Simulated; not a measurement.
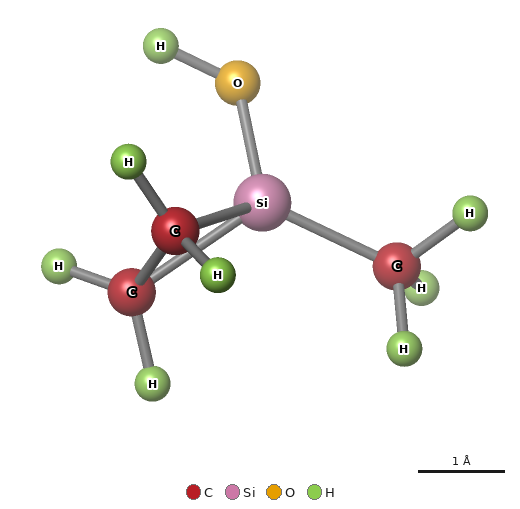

C$_{3}$H$_{8}$OSi, before the relaxation. A ball-and-stick model, seen at a tilt.

The run prepares the start of a later molecular dynamics calculation, from a guessed geometry.

The calculation used an electronic-structure code, UKS LDA/STO-3G.

The input:
```yaml
crystal:
  periodic: [false, false, false]
  atoms:
    - { symbol: C, position_ang: [-1.7874, 0.3293, 0.2757] }
    - { symbol: Si, position_ang: [-0.145, -0.2278, 0.4511] }
    - { symbol: O, position_ang: [0.2551, -1.0959, 1.7599] }
    - { symbol: C, position_ang: [0.9276, -0.5343, -1.0627] }
    - { symbol: C, position_ang: [1.2222, 0.7088, -0.3634] }
    - { symbol: H, position_ang: [-2.1269, 1.0522, 1.0845] }
    - { symbol: H, position_ang: [-2.5316, -0.4459, 0.25] }
    - { symbol: H, position_ang: [-1.9351, 0.9562, -0.6706] }
    - { symbol: H, position_ang: [1.2152, -1.3751, 1.8621] }
    - { symbol: H, position_ang: [0.3267, -0.4634, -1.9773] }
    - { symbol: H, position_ang: [1.5289, -1.3811, -0.99] }
    - { symbol: H, position_ang: [0.9614, 1.6676, -0.7822] }
    - { symbol: H, position_ang: [2.1093, 0.7747, 0.1778] }
magnetization:
  spin_polarized: true
basis:
  gaussian: { orbitals: STO-3G }
hamiltonian:
  xc: lda
relax:
  f_tol: 0.02
  max_steps: 40
output:
  orbitals: {}
```

Command:
```bash
dft run input.yaml --threads 1 --pin off --max-ram 2048MiB --backend cpu --events-out ev --progress --plain --runs-dir out
```

> What does the optimiser find from here?

The atom that moves furthest after the best rigid fit is O3 (0.20 Å). By element the largest moves are O 0.20 Å, H 0.16 Å, C 0.09 Å, Si 0.04 Å. Near-neighbour distances that change, for instance: C4–C5 1.456 → 1.574 Å, C1–Si2 1.743 → 1.856 Å, Si2–O3 1.621 → 1.706 Å, C4–H11 1.041 → 1.096 Å. Among the angles between lasting bonds that change: Si2–O3–H9 117.8° → 102.9°, Si2–C4–H10 110.4° → 120.4°, C1–Si2–O3 119.0° → 109.5°. After 11 accepted moves (12 points after the start) the energy has fallen by 110.2 kJ/mol. The largest force component goes from 4.3 to 0.017 eV/Å. The line search rejected the trial step at point 3 of the run, counted from 0.

Step by step:

```json
{"step": "0", "E − E(0), kJ/mol": "0.00", "largest force component, eV/Å": "4.3340", "note": ""}
{"step": "1", "E − E(0), kJ/mol": "-87.03", "largest force component, eV/Å": "2.3460", "note": ""}
{"step": "2", "E − E(0), kJ/mol": "-106.13", "largest force component, eV/Å": "0.6036", "note": ""}
{"step": "3", "E − E(0), kJ/mol": "-104.13", "largest force component, eV/Å": "0.7923", "note": "rejected"}
{"step": "4", "E − E(0), kJ/mol": "-109.26", "largest force component, eV/Å": "0.1280", "note": ""}
{"step": "5", "E − E(0), kJ/mol": "-109.92", "largest force component, eV/Å": "0.1292", "note": ""}
{"step": "6", "E − E(0), kJ/mol": "-110.08", "largest force component, eV/Å": "0.0273", "note": ""}
{"step": "7", "E − E(0), kJ/mol": "-110.14", "largest force component, eV/Å": "0.0249", "note": ""}
{"step": "8", "E − E(0), kJ/mol": "-110.17", "largest force component, eV/Å": "0.0266", "note": ""}
{"step": "9", "E − E(0), kJ/mol": "-110.18", "largest force component, eV/Å": "0.0161", "note": ""}
{"step": "10", "E − E(0), kJ/mol": "-110.20", "largest force component, eV/Å": "0.0168", "note": ""}
{"step": "11", "E − E(0), kJ/mol": "-110.20", "largest force component, eV/Å": "0.0258", "note": ""}
{"step": "12", "E − E(0), kJ/mol": "-110.21", "largest force component, eV/Å": "0.0174", "note": ""}
```

The structure at the end:

```xyz
13

C    -1.8641    0.3582    0.3079
Si   -0.1047   -0.2176    0.4355
O     0.1041   -1.0944    1.8836
C     0.8721   -0.5758   -1.0753
C     1.2525    0.7544   -0.3246
H    -2.1283    1.0210    1.1436
H    -2.5621   -0.4905    0.3146
H    -2.0110    0.9138   -0.6283
H     1.0967   -1.3590    1.8498
H     0.4247   -0.4505   -2.0675
H     1.6506   -1.3472   -1.0776
H     1.0342    1.6832   -0.8632
H     2.2557    0.7696    0.1165
```

The end point in the same view:

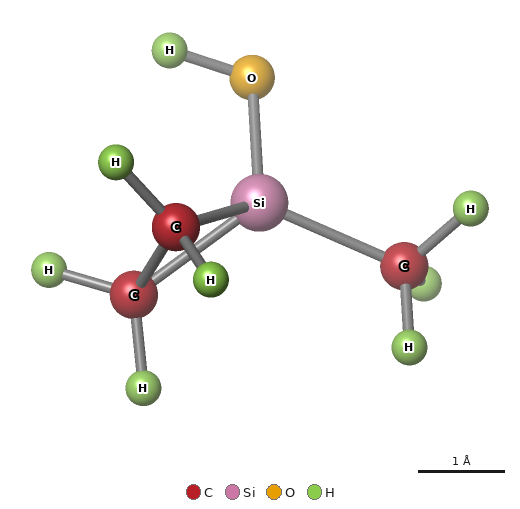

Limits of the set-up: STO-3G is a minimal basis, so the numbers are rough.

The LDA/STO-3G relaxation behind this (13 atoms in its input) took 35 s (wall time) on one thread of Arm Neoverse V1, with a peak memory of 0.14 GiB. The host was shared with other jobs. The program was a development build.
